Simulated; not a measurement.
**Zn2SnN3: what a guessed cell relaxes into**

Where does this trial cell of Zn2SnN3 go when cell and atoms are let free?

Program: an electronic-structure code. Level of theory: DFT PBE, scalar-relativistic, plane waves, PAW. These are calculated values, not measurements.

### Step 1. Starting point

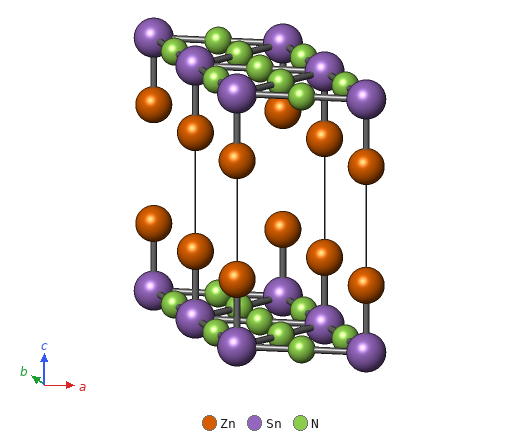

Start, viewed slightly off an axis; zinc orange, tin purple, nitrogen green. 1×2×1 cells are drawn. Atoms on the faces are drawn again on the opposite ones.

Structure file:

```cif
data_structure
_symmetry_space_group_name_H-M 'P6/mmm'
_symmetry_Int_Tables_number 191
_cell_length_a 3.8250
_cell_length_b 3.8250
_cell_length_c 7.5312
_cell_angle_alpha 90.000
_cell_angle_beta 90.000
_cell_angle_gamma 120.000
_cell_volume 95.42
loop_
_atom_site_label
_atom_site_type_symbol
_atom_site_symmetry_multiplicity
_atom_site_Wyckoff_symbol
_atom_site_fract_x
_atom_site_fract_y
_atom_site_fract_z
_atom_site_occupancy
Zn1 Zn 2 e 0.00000 0.00000 0.26510 1
Sn1 Sn 1 a 0.00000 0.00000 0.00000 1
N1 N 3 f 0.50000 0.00000 0.00000 1
```

The cell is invented: random cell by space group and Wyckoff sites (P6/mmm, No. 191). Lengths come from tabulated atomic sizes and are only a guess.

### Step 2. The guess as it stands, on a coarse mesh

input.yaml reads:

```yaml
crystal:
  lattice:
    - [3.82500418, 0.0, 0.0]
    - [-1.91250209, 3.31255079, 0.0]
    - [0.0, 0.0, 7.53119341]
  atoms:
    - { symbol: Zn, position: [0.0, 0.0, 0.26510364] }
    - { symbol: Zn, position: [0.0, 0.0, 0.73489636] }
    - { symbol: Sn, position: [0.0, 0.0, 0.0] }
    - { symbol: "N", position: [0.5, 0.0, 0.0] }
    - { symbol: "N", position: [0.0, 0.5, 0.0] }
    - { symbol: "N", position: [0.5, 0.5, 0.0] }
basis:
  ecutwfc: 420
kpoints:
  mp_grid: { grid: [6, 6, 2] }
hamiltonian:
  xc: pbe
scf:
  occupations: { method: gaussian, width: 0.1 }
  lower_state_search: "off"
output:
  forces: true
  stress: true
  eigenvalues: true
```

Run with:

```sh
dft run input.yaml --threads 1 --pin off --max-ram 2560MiB --backend cpu --events-out ev --progress --plain --runs-dir out
```

The program printed, cut to the lines that bear on the results:

```text
[...]
SCF converged after 11 iterations
Free energy (F): -13790.848977 eV
[...]
E sigma→0 (E₀):  -13790.839152 eV
Entropy (-TS):   -0.019649 eV (-3.275 meV/atom)
Fermi energy:    7.580132 eV
[...]
--- Forces (eV/Å), atoms counted from 1 ---
  atom   1  Zn     0.00000000     0.00000000    12.97330673
  atom   2  Zn     0.00000000     0.00000000   -12.97330673
  atom   3  Sn     0.00000000     0.00000000     0.00000000
  atom   4  N     -0.00000000    -0.00000000     0.00000000
  atom   5  N      0.00000000     0.00000000     0.00000000
  atom   6  N      0.00000000     0.00000000     0.00000000
[...]
--- Stress (GPa, compression-positive) ---
       67.237465       0.000000       0.000000
        0.000000      67.237465       0.000000
        0.000000       0.000000      82.935880
  P = ⅓ Tr σ = 72.4703 GPa (724.703 kbar)
--- Band table (eV; the first three rows and the last of 14) ---
[...]
```

It took 9.7 s on 1 thread of Intel Xeon at 2.50GHz (Skylake/Cascade Lake), shared host; peak memory 0.4 GiB.

The probe gives pressure 72.5 GPa, largest force 12.97 eV/Å, gap on this mesh none (metal). A cheap, loose relaxation comes first.

(Part 1 of 3 ends here.)
